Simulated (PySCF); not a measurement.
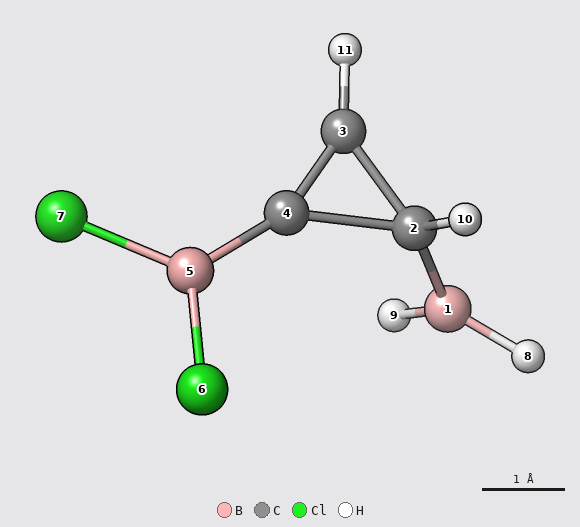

This is the input geometry for a relaxation of C$_{3}$H$_{4}$B$_{2}$Cl$_{2}$. A ball-and-stick model, seen at a tilt.

The start comes from GFN2-xTB. Its atoms were then displaced at random by about 0.01 Å.

Theory: PBE0-D3(BJ)/def2-SVP geometry optimisation, gas phase (PySCF 2.14.0, density-fitted response routines).

```xyz
11

B    -1.4178   -0.9940    0.7698
C    -0.9598    0.0183   -0.3020
C    -0.3877    1.3593    0.0562
C     0.5749    0.4866   -0.2575
B     1.9501   -0.0084   -0.4870
Cl    2.2550   -1.4961   -1.2726
Cl    3.2923    0.9502    0.0770
H    -2.2406   -1.7539    0.4966
H    -0.9800   -0.9183    1.8592
H    -1.3907   -0.0196   -1.2887
H    -0.6576    2.3500    0.3333
```

What does the optimiser find from here?

The atom that moves furthest after the best rigid fit is Cl6 (0.16 Å). By element the largest moves are Cl 0.16 Å, H 0.14 Å, C 0.06 Å, B 0.04 Å. Near-neighbour distances that change, for instance: B1–H8 1.153 → 1.210 Å, C4–B5 1.479 → 1.521 Å, C3–C4 1.337 → 1.295 Å, B5–Cl6 1.710 → 1.747 Å. Among the angles between lasting bonds that change: C3–C4–B5 157.6° → 154.4°, C2–B1–H8 118.6° → 121.2°, B1–C2–C4 117.1° → 115.0°. After 9 geometry steps the energy has fallen by 4.96 kcal/mol. The run took 64 s on 1 thread of Arm Neoverse V1, with other jobs on the host.

Step by step:

```csv
step,"E − E(0), kcal/mol"
0,0.00
1,-3.75
2,-4.36
3,-4.74
4,-4.89
5,-4.94
6,-4.96
7,-4.96
8,-4.96
9,-4.96
```

The structure at the end:

```xyz
11

B    -1.4225   -0.9822    0.7328
C    -0.9842    0.0631   -0.3039
C    -0.3634    1.3801    0.0887
C     0.5259    0.4900   -0.2177
B     1.9436   -0.0072   -0.4582
Cl    2.2070   -1.5874   -1.1553
Cl    3.3112    0.9965   -0.0318
H    -2.1847   -1.8746    0.4390
H    -0.9597   -0.9322    1.8509
H    -1.4126    0.0264   -1.3177
H    -0.6226    2.4017    0.3575
```

The end point in the same view:

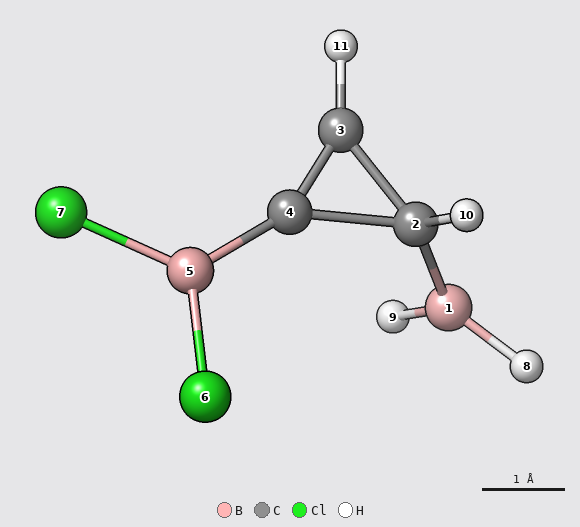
